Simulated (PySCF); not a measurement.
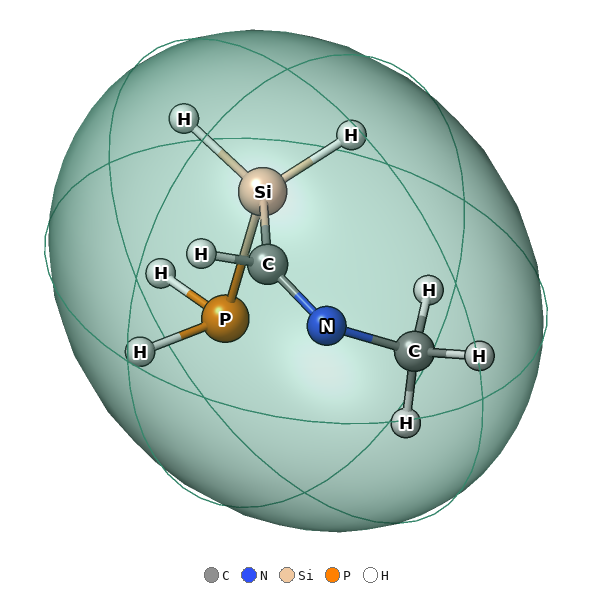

The ellipsoid shows the static dipole polarisability: its half-axes are proportional to the principal values. Geometry: a frame of a GFN2-xTB molecular-dynamics simulation, not a minimum. Computed with PBE0/def2-SVPD (PySCF 2.14.0).

Give the principal values, the mean and the anisotropy.

Principal values 75.6, 87.5, 101.8 bohr³; mean 88.3 bohr³ (13.09 Å³); anisotropy 22.7 bohr³, so the longest axis is 1.35 times the shortest.

The TDDFT PBE0/def2-SVPD run behind this (13 atoms in its input) took 41 s of wall time on one thread (processor not recorded).
